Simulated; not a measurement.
## C₂H₆AlFO: nudged elastic band (part 1 of 2)

- system: C₂H₆AlFO
- method: RKS PBE0-D4/def2-SVP

The run did not end well. It belongs to a series of runs on one base structure; here: band between the two ends.

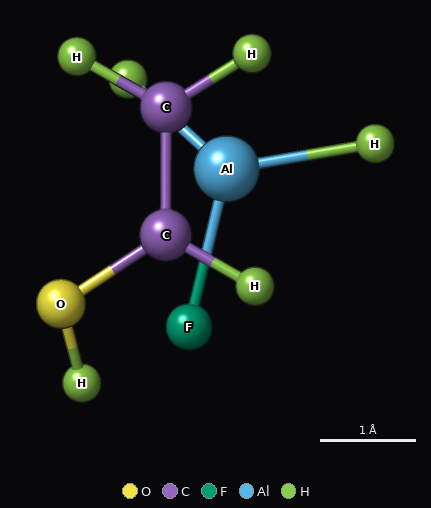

**Figure 1.** The input geometry (ball-and-stick view, seen at an oblique angle). Sticks mark near contacts.

**Input**
```yaml
crystal:
  periodic: [false, false, false]
  atoms:
    - { symbol: O, position_ang: [0.78678, -0.337652, 1.73189] }
    - { symbol: C, position_ang: [-0.100808, 0.357429, 1.03918] }
    - { symbol: F, position_ang: [1.849395, 0.178898, -0.684562] }
    - { symbol: C, position_ang: [-1.161125, -0.220473, 0.428446] }
    - { symbol: Al, position_ang: [0.35421, -0.134233, -1.454494] }
    - { symbol: H, position_ang: [1.665207, 0.038477, 1.567591] }
    - { symbol: H, position_ang: [0.068173, 1.440987, 0.951594] }
    - { symbol: H, position_ang: [-1.343356, -1.291884, 0.545905] }
    - { symbol: H, position_ang: [-1.942266, 0.408613, -0.003559] }
    - { symbol: H, position_ang: [-0.243437, 1.141126, -2.191155] }
    - { symbol: H, position_ang: [0.132628, -1.63839, -1.910334] }
basis:
  gaussian: { orbitals: def2-SVP }
hamiltonian:
  xc: pbe0
  dispersion: d4
neb:
  order_check: false
  images: 9
  f_tol: 0.05
  max_iterations: 60
  final_atoms:
    - { symbol: O, position_ang: [0.78699606, -0.33721575, 1.73135072] }
    - { symbol: C, position_ang: [-0.10137111, 0.35776442, 1.03886607] }
    - { symbol: F, position_ang: [1.85074727, 0.17889004, -0.68334142] }
    - { symbol: C, position_ang: [-1.16222928, -0.22009675, 0.42894932] }
    - { symbol: Al, position_ang: [0.3558799, -0.13483154, -1.45415412] }
    - { symbol: H, position_ang: [1.66526137, 0.03761789, 1.5626435] }
    - { symbol: H, position_ang: [0.06726947, 1.44135125, 0.9516186] }
    - { symbol: H, position_ang: [-1.94367388, 0.40901801, -0.00282251] }
    - { symbol: H, position_ang: [-1.34439801, -1.29177387, 0.54609613] }
    - { symbol: H, position_ang: [-0.24340545, 1.14131524, -2.18833406] }
    - { symbol: H, position_ang: [0.13432465, -1.63914094, -1.91037025] }
  initial_path:
    images:
      - { positions_ang: [[0.78678, -0.337652, 1.73189], [-0.100808, 0.357429, 1.03918], [1.849395, 0.178898, -0.684562], [-1.161125, -0.220473, 0.428446], [0.35421, -0.134233, -1.454494], [1.665207, 0.038477, 1.567591], [0.068173, 1.440987, 0.951594], [-1.343356, -1.291884, 0.545905], [-1.942266, 0.408613, -0.003559], [-0.243437, 1.141126, -2.191155], [0.132628, -1.63839, -1.910334]] }
      - { positions_ang: [[0.78891688, -0.24090065, 1.82557253], [0.04859384, 0.35949544, 0.99314202], [1.84559387, 0.15435509, -0.50566197], [-1.00363649, -0.2793141, 0.39063012], [0.13708724, -0.15894974, -1.50955297], [1.6157186, 0.20084437, 1.75700883], [0.13944598, 1.44067353, 0.8799457], [-1.42540149, -1.29431356, 0.30737451], [-1.83348371, 0.26597985, 0.15910614], [-0.19742845, 1.1154056, -2.22474385], [-0.05000526, -1.62037784, -2.05231907]] }
      - { positions_ang: [[0.79105376, -0.1441493, 1.91925506], [0.19799568, 0.36156189, 0.94710405], [1.84179273, 0.12981217, -0.32676194], [-0.84614799, -0.3381552, 0.35281425], [-0.08003553, -0.18366648, -1.56461194], [1.56623021, 0.36321174, 1.94642667], [0.21071896, 1.44036006, 0.8082974], [-1.50744698, -1.29674313, 0.06884402], [-1.72470142, 0.1233467, 0.32177127], [-0.1514199, 1.08968521, -2.2583327], [-0.23263853, -1.60236567, -2.19430413]] }
      - { positions_ang: [[0.79319064, -0.04739794, 2.01293759], [0.34739752, 0.36362833, 0.90106607], [1.8379916, 0.10526926, -0.14786191], [-0.68865948, -0.3969963, 0.31499837], [-0.29715829, -0.20838321, -1.61967091], [1.51674181, 0.52557912, 2.1358445], [0.28199194, 1.44004658, 0.7366491], [-1.58949247, -1.29917269, -0.16968647], [-1.61591914, -0.01928645, 0.48443641], [-0.10541135, 1.06396481, -2.29192155], [-0.41527179, -1.58435351, -2.3362892]] }
      - { positions_ang: [[0.79532752, 0.04935341, 2.10662012], [0.49679936, 0.36569478, 0.8550281], [1.83419046, 0.08072634, 0.03103813], [-0.53117097, -0.45583741, 0.2771825], [-0.51428105, -0.23309995, -1.67472989], [1.46725342, 0.68794649, 2.32526233], [0.35326492, 1.43973311, 0.6650008], [-1.67153796, -1.30160226, -0.40821696], [-1.50713685, -0.16191959, 0.64710155], [-0.0594028, 1.03824442, -2.32551041], [-0.59790506, -1.56634134, -2.47827426]] }
      - { positions_ang: [[0.7974644, 0.14610476, 2.20030265], [0.6462012, 0.36776122, 0.80899012], [1.83038933, 0.05618343, 0.20993816], [-0.37368246, -0.51467851, 0.23936662], [-0.73140382, -0.25781669, -1.72978886], [1.41776502, 0.85031386, 2.51468016], [0.4245379, 1.43941964, 0.5933525], [-1.75358345, -1.30403182, -0.64674745], [-1.39835456, -0.30455274, 0.80976668], [-0.01339424, 1.01252402, -2.35909926], [-0.78053832, -1.54832918, -2.62025933]] }
      - { positions_ang: [[0.79537073, 0.04944066, 2.10651227], [0.49668674, 0.36576186, 0.85496531], [1.83446092, 0.08072475, 0.03128224], [-0.53139183, -0.45576216, 0.27728316], [-0.51394707, -0.23321966, -1.67466191], [1.46726429, 0.68777467, 2.32427283], [0.35308422, 1.43980596, 0.66500572], [-1.79160154, -0.96142185, -0.51796246], [-1.38756325, -0.50199697, 0.75703257], [-0.05939649, 1.03828227, -2.32494622], [-0.59756573, -1.56649153, -2.47828151]] }
      - { positions_ang: [[0.79327706, -0.04722345, 2.01272188], [0.34717228, 0.3637625, 0.9009405], [1.83853251, 0.10526607, -0.14737367], [-0.68910119, -0.3968458, 0.3151997], [-0.29649033, -0.20862263, -1.61953496], [1.51676356, 0.52523547, 2.1338655], [0.28163053, 1.44019229, 0.73665894], [-1.82961962, -0.61881189, -0.38917747], [-1.37677194, -0.69944119, 0.70429846], [-0.10539873, 1.06404051, -2.29079318], [-0.41459313, -1.58465388, -2.33630369]] }
      - { positions_ang: [[0.7911834, -0.14388755, 1.9189315], [0.19765782, 0.36176314, 0.94691569], [1.84260409, 0.1298074, -0.32602959], [-0.84681055, -0.33792945, 0.35311624], [-0.07903359, -0.1840256, -1.56440801], [1.56626283, 0.36269628, 1.94345817], [0.21017684, 1.44057861, 0.80831216], [-1.86763771, -0.27620192, -0.26039249], [-1.36598063, -0.89688542, 0.65156435], [-0.15140097, 1.08979875, -2.25664014], [-0.23162054, -1.60281623, -2.19432588]] }
      - { positions_ang: [[0.78908973, -0.24055165, 1.82514111], [0.04814335, 0.35976378, 0.99289088], [1.84667568, 0.15434872, -0.5046855], [-1.00451992, -0.2790131, 0.39103278], [0.13842316, -0.15942857, -1.50928107], [1.6157621, 0.20015708, 1.75305083], [0.13872316, 1.44096493, 0.87996538], [-1.90565579, 0.06640805, -0.1316075], [-1.35518932, -1.09432964, 0.59883024], [-0.19740321, 1.115557, -2.2224871], [-0.04864795, -1.62097859, -2.05234806]] }
      - { positions_ang: [[0.78699606, -0.33721575, 1.73135072], [-0.10137111, 0.35776442, 1.03886607], [1.85074727, 0.17889004, -0.68334142], [-1.16222928, -0.22009675, 0.42894932], [0.3558799, -0.13483154, -1.45415412], [1.66526137, 0.03761789, 1.5626435], [0.06726947, 1.44135125, 0.9516186], [-1.94367388, 0.40901801, -0.00282251], [-1.34439801, -1.29177387, 0.54609613], [-0.24340545, 1.14131524, -2.18833406], [0.13432465, -1.63914094, -1.91037025]] }
```

Hardware: 2 threads of AMD EPYC (Zen 5), 16 GiB of memory available, shared host.

Command:
```bash
dft run input.yaml --threads 2 --pin off --max-ram 3072MiB --backend cpu --events-out ev --progress --plain --runs-dir out
```

**Log**
```
Engine: dft, x86_64-unknown-linux-gnu
Functional definition: PBE0
  parameter a = 0.25
  parameter kappa = 0.804
  parameter beta = 0.06672455060314922
  exchange = (1 - a)*pbe_x(kappa = kappa, mu = beta*pi^2/3) + a*exact_x
  correlation = pbe_c(beta = beta)
1111 factors; integrals over basis functions are off by at most 3.9e-4 eV
mean field evaluation 1: about -13510.8133 eV, gradient 5.1e1 eV
mean field evaluation 2: about -13508.4474 eV, gradient 6.5e1 eV
mean field evaluation 4: about -13515.7918 eV, gradient 2.3e0 eV
mean field evaluation 8: about -13515.8329 eV, gradient 3.6e-2 eV
mean field -13515.83289302 eV, -496.6976974578 hartree, gradient 2.4e-5 eV, S^2 0.000000; 0 other end points of the search recorded, 0 dependent functions left out
the calculation of the forces begins
reference -13515.83292360 eV, -496.6976985815 hartree; 24, 24 occupied and 80, 80 virtual orbitals, 1111 factors
1111 factors; integrals over basis functions are off by at most 5.1e-4 eV
mean field evaluation 16: about -13510.8167 eV, gradient 5.1e1 eV
mean field -13515.83282738 eV, -496.6976950459 hartree, gradient 2.4e-5 eV, S^2 0.000000; 0 other end points of the search recorded, 0 dependent functions left out
[... from here on the field's lines of each further geometry are left out, up to the last ...]
NEB iter   1: max|band force component| = 1.606e1 eV/Å  barrier→ = 8.4866 eV  barrier← = 8.4865 eV  Δτ_max = 0.2000 Å  (379 SCF iters)
NEB iter   2: max|band force component| = 3.895e0 eV/Å  barrier→ = 7.2794 eV  barrier← = 7.2794 eV  Δτ_max = 0.2000 Å  (330 SCF iters)
NEB iter   3: max|band force component| = 2.712e0 eV/Å  barrier→ = 6.4641 eV  barrier← = 6.4641 eV  Δτ_max = 0.2000 Å  (303 SCF iters)
NEB iter   4: max|band force component| = 2.089e0 eV/Å  barrier→ = 6.0134 eV  barrier← = 6.0134 eV  Δτ_max = 0.2000 Å  (280 SCF iters)
NEB iter   5: max|band force component| = 1.341e0 eV/Å  barrier→ = 5.9965 eV  barrier← = 5.9965 eV  Δτ_max = 0.2000 Å  (273 SCF iters)
NEB iter   6: max|band force component| = 1.775e0 eV/Å  barrier→ = 5.7976 eV  barrier← = 5.7975 eV  Δτ_max = 0.1002 Å  (270 SCF iters)
NEB iter   7: max|band force component| = 1.418e0 eV/Å  barrier→ = 5.6975 eV  barrier← = 5.6975 eV  Δτ_max = 0.1011 Å  (269 SCF iters)
NEB iter   8: max|band force component| = 1.649e0 eV/Å  barrier→ = 5.6387 eV  barrier← = 5.6387 eV  Δτ_max = 0.1007 Å  (270 SCF iters)
NEB iter   9: max|band force component| = 1.963e0 eV/Å  barrier→ = 5.5600 eV  barrier← = 5.5600 eV  Δτ_max = 0.1018 Å  (275 SCF iters)
NEB iter  10: max|band force component| = 2.345e0 eV/Å  barrier→ = 5.4355 eV  barrier← = 5.4355 eV  Δτ_max = 0.1024 Å  (272 SCF iters)
NEB iter  11: max|band force component| = 2.963e0 eV/Å  barrier→ = 5.4083 eV  barrier← = 5.4083 eV  Δτ_max = 0.0505 Å  (267 SCF iters)
NEB iter  12: max|band force component| = 2.563e0 eV/Å  barrier→ = 5.1870 eV  barrier← = 5.1870 eV  Δτ_max = 0.1012 Å  (269 SCF iters)
NEB iter  13: max|band force component| = 2.343e0 eV/Å  barrier→ = 5.1137 eV  barrier← = 5.1137 eV  Δτ_max = 0.1997 Å  (264 SCF iters)
NEB iter  14: max|band force component| = 2.101e0 eV/Å  barrier→ = 5.3485 eV  barrier← = 5.3485 eV  Δτ_max = 0.1014 Å  (267 SCF iters)
NEB iter  15: max|band force component| = 1.800e0 eV/Å  barrier→ = 5.3883 eV  barrier← = 5.3883 eV  Δτ_max = 0.1010 Å  (270 SCF iters)
NEB iter  16: max|band force component| = 1.874e0 eV/Å  barrier→ = 5.4002 eV  barrier← = 5.4002 eV  Δτ_max = 0.2000 Å  (267 SCF iters)
NEB iter  17: max|band force component| = 1.046e0 eV/Å  barrier→ = 5.4038 eV  barrier← = 5.4038 eV  Δτ_max = 0.2000 Å  (270 SCF iters)
NEB iter  18: max|band force component| = 1.523e0 eV/Å  barrier→ = 5.4078 eV  barrier← = 5.4078 eV  Δτ_max = 0.1008 Å  (272 SCF iters)
NEB iter  19: max|band force component| = 1.274e0 eV/Å  barrier→ = 5.3311 eV  barrier← = 5.3310 eV  Δτ_max = 0.1009 Å  (263 SCF iters)
NEB iter  20: max|band force component| = 9.466e-1 eV/Å  barrier→ = 5.1845 eV  barrier← = 5.1845 eV  Δτ_max = 0.1009 Å  (270 SCF iters)
NEB iter  21: max|band force component| = 6.895e-1 eV/Å  barrier→ = 5.0805 eV  barrier← = 5.0804 eV  Δτ_max = 0.1011 Å  (269 SCF iters)
NEB iter  22: max|band force component| = 9.913e-1 eV/Å  barrier→ = 4.9937 eV  barrier← = 4.9937 eV  Δτ_max = 0.0502 Å  (266 SCF iters)
NEB iter  23: max|band force component| = 7.462e-1 eV/Å  barrier→ = 4.9269 eV  barrier← = 4.9269 eV  Δτ_max = 0.1007 Å  (270 SCF iters)
NEB iter  24: max|band force component| = 1.163e0 eV/Å  barrier→ = 4.7614 eV  barrier← = 4.7614 eV  Δτ_max = 0.1010 Å  (268 SCF iters)
NEB iter  25: max|band force component| = 1.640e0 eV/Å  barrier→ = 4.5011 eV  barrier← = 4.5011 eV  Δτ_max = 0.2000 Å  (262 SCF iters)
NEB iter  26: max|band force component| = 1.986e0 eV/Å  barrier→ = 4.1625 eV  barrier← = 4.1625 eV  Δτ_max = 0.2000 Å  (259 SCF iters)
NEB iter  27: max|band force component| = 1.212e0 eV/Å  barrier→ = 4.0160 eV  barrier← = 4.0160 eV  Δτ_max = 0.2000 Å  (256 SCF iters)
NEB iter  28: max|band force component| = 7.145e0 eV/Å  barrier→ = 4.5185 eV  barrier← = 4.5185 eV  Δτ_max = 0.1005 Å  (265 SCF iters)
NEB iter  29: max|band force component| = 1.296e0 eV/Å  barrier→ = 4.8570 eV  barrier← = 4.8570 eV  Δτ_max = 0.2000 Å  (260 SCF iters)
NEB iter  30: max|band force component| = 2.577e0 eV/Å  barrier→ = 5.2124 eV  barrier← = 5.2124 eV  Δτ_max = 0.1006 Å  (262 SCF iters)
NEB iter  31: max|band force component| = 1.099e0 eV/Å  barrier→ = 5.5063 eV  barrier← = 5.5062 eV  Δτ_max = 0.2000 Å  (258 SCF iters)
NEB iter  32: max|band force component| = 9.123e-1 eV/Å  barrier→ = 6.1458 eV  barrier← = 6.1458 eV  Δτ_max = 0.2000 Å  (256 SCF iters)
NEB iter  33: max|band force component| = 1.028e0 eV/Å  barrier→ = 6.7573 eV  barrier← = 6.7573 eV  Δτ_max = 0.1004 Å  (259 SCF iters)
NEB iter  34: max|band force component| = 9.539e-1 eV/Å  barrier→ = 6.6999 eV  barrier← = 6.6999 eV  Δτ_max = 0.1004 Å  (258 SCF iters)
NEB iter  35: max|band force component| = 9.281e-1 eV/Å  barrier→ = 6.5918 eV  barrier← = 6.5918 eV  Δτ_max = 0.1011 Å  (258 SCF iters)
NEB iter  36: max|band force component| = 1.167e0 eV/Å  barrier→ = 6.2281 eV  barrier← = 6.2281 eV  Δτ_max = 0.0502 Å  (253 SCF iters)
NEB iter  37: max|band force component| = 1.121e0 eV/Å  barrier→ = 6.0249 eV  barrier← = 6.0249 eV  Δτ_max = 0.0502 Å  (260 SCF iters)
NEB iter  38: max|band force component| = 9.265e-1 eV/Å  barrier→ = 5.8545 eV  barrier← = 5.8545 eV  Δτ_max = 0.1023 Å  (262 SCF iters)
NEB iter  39: max|band force component| = 1.113e0 eV/Å  barrier→ = 5.3815 eV  barrier← = 5.3815 eV  Δτ_max = 0.1010 Å  (269 SCF iters)
NEB iter  40: max|band force component| = 1.403e0 eV/Å  barrier→ = 5.1125 eV  barrier← = 5.1125 eV  Δτ_max = 0.1004 Å  (255 SCF iters)
NEB iter  41: max|band force component| = 1.254e0 eV/Å  barrier→ = 4.6780 eV  barrier← = 4.6780 eV  Δτ_max = 0.1005 Å  (261 SCF iters)
NEB iter  42: max|band force component| = 9.668e-1 eV/Å  barrier→ = 4.2498 eV  barrier← = 4.2498 eV  Δτ_max = 0.1006 Å  (260 SCF iters)
NEB iter  43: max|band force component| = 1.223e0 eV/Å  barrier→ = 4.0483 eV  barrier← = 4.0483 eV  Δτ_max = 0.0502 Å  (255 SCF iters)
NEB iter  44: max|band force component| = 1.122e0 eV/Å  barrier→ = 4.0649 eV  barrier← = 4.0648 eV  Δτ_max = 0.1005 Å  (261 SCF iters)
NEB iter  45: max|band force component| = 1.065e0 eV/Å  barrier→ = 4.0264 eV  barrier← = 4.0264 eV  Δτ_max = 0.2000 Å  (256 SCF iters)
NEB iter  46: max|band force component| = 7.652e-1 eV/Å  barrier→ = 4.2901 eV  barrier← = 4.2901 eV  Δτ_max = 0.2000 Å  (254 SCF iters)
NEB iter  47: max|band force component| = 8.512e-1 eV/Å  barrier→ = 4.3239 eV  barrier← = 4.3238 eV  Δτ_max = 0.1003 Å  (254 SCF iters)
NEB iter  48: max|band force component| = 6.311e-1 eV/Å  barrier→ = 4.2235 eV  barrier← = 4.2235 eV  Δτ_max = 0.1004 Å  (254 SCF iters)
NEB iter  49: max|band force component| = 5.220e-1 eV/Å  barrier→ = 4.0730 eV  barrier← = 4.0729 eV  Δτ_max = 0.1010 Å  (256 SCF iters)
NEB iter  50: max|band force component| = 1.701e0 eV/Å  barrier→ = 3.8703 eV  barrier← = 3.8703 eV  CI = image 8  Δτ_max = 0.2000 Å  (251 SCF iters)
NEB iter  51: max|band force component| = 2.850e0 eV/Å  barrier→ = 4.5350 eV  barrier← = 4.5350 eV  CI = image 8  Δτ_max = 0.1004 Å  (254 SCF iters)
NEB iter  52: max|band force component| = 3.000e0 eV/Å  barrier→ = 4.5731 eV  barrier← = 4.5731 eV  CI = image 8  Δτ_max = 0.2000 Å  (255 SCF iters)
NEB iter  53: max|band force component| = 3.083e0 eV/Å  barrier→ = 4.6024 eV  barrier← = 4.6024 eV  CI = image 8  Δτ_max = 0.2000 Å  (261 SCF iters)
NEB iter  54: max|band force component| = 3.139e0 eV/Å  barrier→ = 4.5929 eV  barrier← = 4.5929 eV  CI = image 8  Δτ_max = 0.2000 Å  (260 SCF iters)
NEB iter  55: max|band force component| = 3.081e0 eV/Å  barrier→ = 4.7856 eV  barrier← = 4.7856 eV  CI = image 8  Δτ_max = 0.2000 Å  (257 SCF iters)
NEB iter  56: max|band force component| = 3.149e0 eV/Å  barrier→ = 4.9958 eV  barrier← = 4.9958 eV  CI = image 8  Δτ_max = 0.2000 Å  (255 SCF iters)
NEB iter  57: max|band force component| = 3.009e0 eV/Å  barrier→ = 4.6758 eV  barrier← = 4.6758 eV  CI = image 8  Δτ_max = 0.2000 Å  (251 SCF iters)
NEB iter  58: max|band force component| = 1.620e0 eV/Å  barrier→ = 4.1316 eV  barrier← = 4.1315 eV  CI = image 8  Δτ_max = 0.2000 Å  (256 SCF iters)
NEB iter  59: max|band force component| = 9.799e-1 eV/Å  barrier→ = 3.8001 eV  barrier← = 3.8001 eV  CI = image 8  Δτ_max = 0.2000 Å  (253 SCF iters)
the calculation of the forces begins
reference -13512.09680383 eV, -496.5603987125 hartree; 24, 24 occupied and 80, 80 virtual orbitals, 1113 factors
these checks for a lower state are left out or cut short: starts, cluster_reference, orbital_swaps, neighbouring_geometries, increment
1113 factors; integrals over basis functions are off by at most 8.1e-4 eV
mean field -13514.82503368 eV, -496.6606593102 hartree, gradient 1.2e-5 eV, S^2 0.000000; 0 other end points of the search recorded, 0 dependent functions left out
the calculation of the forces begins
reference -13514.82506312 eV, -496.6606603924 hartree; 24, 24 occupied and 80, 80 virtual orbitals, 1113 factors
NEB iter  60: max|band force component| = 7.205e-1 eV/Å  barrier→ = 3.7410 eV  barrier← = 3.7410 eV  CI = image 8  Δτ_max = 0.2000 Å  (252 SCF iters)
```

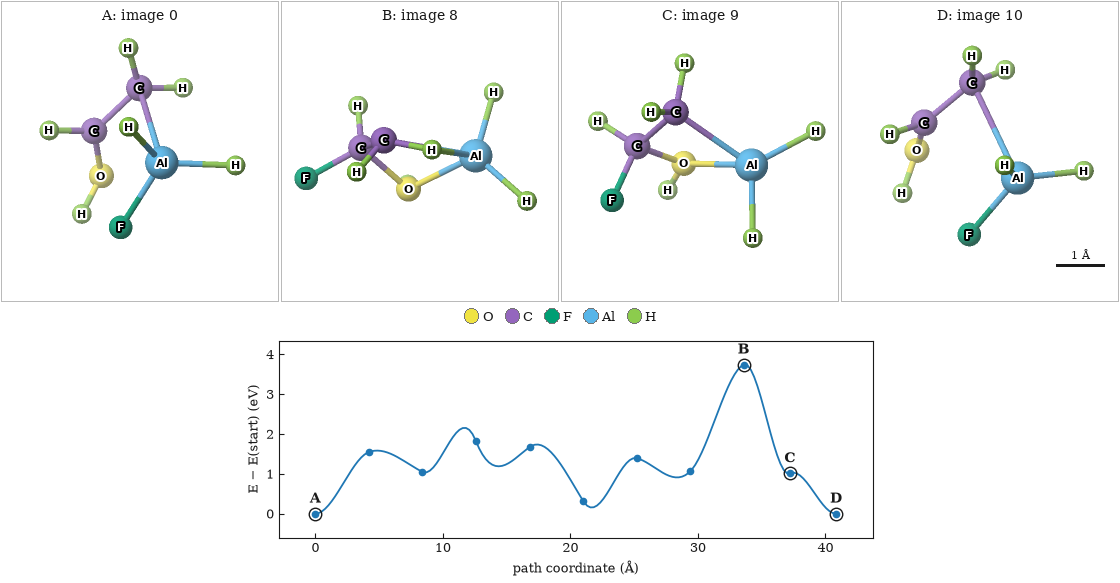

**Figure 2.** Images of the last band (counted from 0; ball-and-stick, seen at a tilt) above the energy along the path; the line is a cubic interpolation that uses the forces. The highest image is number 8, 3.741 eV above the start and 3.741 eV above the end (the climbing image); start and end have the same energy. The path is 40.83 Å long. The band had not converged after 60 iterations.

Time and hardware: the PBE0-D4/def2-SVP path search behind this (11 atoms in its input) lasted 9.5 min of wall time on 2 threads of AMD EPYC 9R45 (Zen 5). The machine was shared, and the program was a development build.
